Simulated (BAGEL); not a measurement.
# Si2H4ClF (SMILES F[SiH2][SiH2]Cl): HF/STO-3G (density fitting with qzvpp-jkfit)

Aim: the energy change on altering one bond length of Si2H4ClF at HF/STO-3G (density fitting with qzvpp-jkfit), from 2 runs. 

The calculation is run with BAGEL 1.2.2.

1 further run of the same task is left out (set aside as unsound or not needed).

### Step 1. Starting point

The species is Si2H4ClF (8 atoms), meant as a singlet with charge 0. As SMILES, `F[SiH2][SiH2]Cl`. The coordinates come from a PBE0-D4/def2-TZVP relaxation. This is one conformer, not always the lowest.

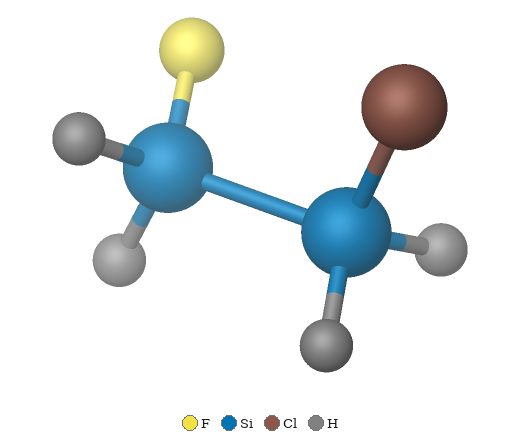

The structure, seen from a chosen angle (fluorine yellow, silicon blue, chlorine brown, hydrogen grey).

### Step 2. The energy at HF/STO-3G (density fitting with qzvpp-jkfit)

hf.json reads:

```json
{ "bagel": [

{
  "title": "molecule",
  "basis": "sto-3g",
  "df_basis": "qzvpp-jkfit",
  "angstrom": "true",
  "geometry": [
    { "atom": "F", "xyz": [   -1.769500,    1.438200,    0.046900 ] },
    { "atom": "Si", "xyz": [   -0.188800,    1.181000,    0.127500 ] },
    { "atom": "Si", "xyz": [    0.236500,   -1.123800,    0.039500 ] },
    { "atom": "Cl", "xyz": [   -0.336000,   -1.852100,   -1.800600 ] },
    { "atom": "H", "xyz": [    0.454900,    1.880200,   -1.013000 ] },
    { "atom": "H", "xyz": [    0.306000,    1.751900,    1.408000 ] },
    { "atom": "H", "xyz": [    1.691600,   -1.373700,    0.207100 ] },
    { "atom": "H", "xyz": [   -0.509700,   -1.867300,    1.084900 ] }
  ]
},
{ "title": "hf", "charge": 0 },
{ "title": "print", "file": "orbitals.molden", "orbitals": "true" }

]}
```

Run with:

```
BAGEL_NUM_THREADS=1 BAGEL hf.json > hf.out
```

Output:

```text
* using 1 threads per process

  ===============================================================
  ===============================================================

  *** Geometry ***

  { "atom" : "F", "xyz" : [     -3.343870,      2.717804,      0.088628 ] },
  { "atom" : "Si", "xyz" : [     -0.356780,      2.231767,      0.240940 ] },
  { "atom" : "Si", "xyz" : [      0.446920,     -2.123674,      0.074644 ] },
  { "atom" : "Cl", "xyz" : [     -0.634948,     -3.499962,     -3.402641 ] },
  { "atom" : "H", "xyz" : [      0.859636,      3.553063,     -1.914293 ] },
  { "atom" : "H", "xyz" : [      0.578256,      3.310611,      2.660734 ] },
  { "atom" : "H", "xyz" : [      3.196661,     -2.595917,      0.391362 ] },
  { "atom" : "H", "xyz" : [     -0.963193,     -3.528686,      2.050164 ] },

  Number of auxiliary basis functions:      533

  Since a DF basis is specified, we compute 2- and 3-index integrals:
    o Being stored without compression. Storage requirement is 0.006 GB

  Number of basis functions:       36
  Number of electrons      :       58

    * METHOD: MOLECULE                             0.19

  *** RHF ***

  === Nuclear Repulsion ===
   269.2728270419

      * DIIS with orbital gradients will be used.

  === RHF iteration (sto-3g) ===
      0      -1126.14308648          0.01159935           0.03
      1      -1126.22821164          0.00225295           0.03
      2      -1126.23162712          0.00063831           0.03
      3      -1126.23204163          0.00009263           0.03
      4      -1126.23205079          0.00001871           0.03
      5      -1126.23205110          0.00000236           0.03
      6      -1126.23205110          0.00000042           0.03
      7      -1126.23205110          0.00000009           0.03
      8      -1126.23205110          0.00000003           0.03
      9      -1126.23205110          0.00000001           0.03
    * SCF iteration converged.

    * Permanent dipole moment:
           (   -0.658612,    -0.465152,    -1.025057) a.u.

    * METHOD: HF                                   0.41

    * METHOD: PRINT                                0.00

  ===============================================================
```

It took 0.76 s on 1 thread of Arm Neoverse V2, shared host; peak memory 0.083 GiB.

### Step 3. The distorted shape at the same level

job.json reads:

```json
{ "bagel": [

{
  "title": "molecule",
  "basis": "sto-3g",
  "df_basis": "qzvpp-jkfit",
  "angstrom": true,
  "geometry": [
    { "atom": "F", "xyz": [      -1.962631,       1.228417,       0.389088 ] },
    { "atom": "Si", "xyz": [      -0.381931,       0.971217,       0.469688 ] },
    { "atom": "Si", "xyz": [       0.043369,      -1.333583,       0.381688 ] },
    { "atom": "Cl", "xyz": [      -0.529131,      -2.061883,      -1.458412 ] },
    { "atom": "H", "xyz": [       0.454900,       1.880200,      -1.013000 ] },
    { "atom": "H", "xyz": [       0.112869,       1.542117,       1.750188 ] },
    { "atom": "H", "xyz": [       1.498469,      -1.583483,       0.549288 ] },
    { "atom": "H", "xyz": [      -0.702831,      -2.077083,       1.427088 ] }
  ]
},

{ "title": "hf" },

{ "title": "print", "file": "orbitals.molden", "orbitals": true }

]}
```

Run with:

```
BAGEL_NUM_THREADS=1 BAGEL job.json > job.out
```

Output:

```text
* using 1 threads per process

  ===============================================================
  ===============================================================

  *** Geometry ***

  { "atom" : "F", "xyz" : [     -3.708835,      2.321372,      0.735270 ] },
  { "atom" : "Si", "xyz" : [     -0.721745,      1.835334,      0.887582 ] },
  { "atom" : "Si", "xyz" : [      0.081956,     -2.520107,      0.721286 ] },
  { "atom" : "Cl", "xyz" : [     -0.999913,     -3.896394,     -2.755999 ] },
  { "atom" : "H", "xyz" : [      0.859636,      3.553063,     -1.914293 ] },
  { "atom" : "H", "xyz" : [      0.213291,      2.914179,      3.307376 ] },
  { "atom" : "H", "xyz" : [      2.831696,     -2.992349,      1.038004 ] },
  { "atom" : "H", "xyz" : [     -1.328158,     -3.925118,      2.696805 ] },

  Number of auxiliary basis functions:      533

  Since a DF basis is specified, we compute 2- and 3-index integrals:
    o Being stored without compression. Storage requirement is 0.006 GB

  Number of basis functions:       36
  Number of electrons      :       58

    * METHOD: MOLECULE                             0.18

  *** RHF ***

  === Nuclear Repulsion ===
   267.4999941800

      * DIIS with orbital gradients will be used.

  === RHF iteration (sto-3g) ===
      0      -1126.04711167          0.01301433           0.03
      1      -1126.14905640          0.00288992           0.03
      2      -1126.15392586          0.00072961           0.03
      3      -1126.15446007          0.00012168           0.03
      4      -1126.15447552          0.00003130           0.03
      5      -1126.15447643          0.00000403           0.03
      6      -1126.15447644          0.00000064           0.03
      7      -1126.15447644          0.00000013           0.03
      8      -1126.15447644          0.00000004           0.03
      9      -1126.15447644          0.00000001           0.03
     10      -1126.15447644          0.00000000           0.03
    * SCF iteration converged.

    * Permanent dipole moment:
           (   -0.579099,    -0.369381,    -1.141716) a.u.

    * METHOD: HF                                   0.46

    * METHOD: PRINT                                0.00

  ===============================================================
```

It took 0.81 s on 1 thread of Arm Neoverse V2, shared host; peak memory 0.083 GiB.

### Step 4. Outcome

Level: HF/STO-3G (density fitting with qzvpp-jkfit).

| quantity | value |
| --- | --- |
| first shape: total energy | -1126.23205 Eh |
| first shape: dipole moment | 3.31 D |
| first shape: HOMO energy | -8.70 eV |
| first shape: LUMO energy | 8.85 eV |
| first shape: HOMO–LUMO gap | 17.55 eV |
| distorted shape: total energy | -1126.15448 Eh |
| distorted shape: dipole moment | 3.39 D |
| distorted shape: HOMO energy | -8.40 eV |
| distorted shape: LUMO energy | 7.60 eV |
| distorted shape: HOMO–LUMO gap | 16.01 eV |
| energy change with the Si2–H5 bond stretched from 1.485 to 1.930 Å | 2.111 eV |

In words: With the Si2–H5 bond stretched from 1.485 to 1.930 Å the energy rises by 2.11 eV (204 kJ/mol). The first shape isn't relaxed at this level, so the change isn't measured from a minimum. The minimal basis adds a large error of its own.
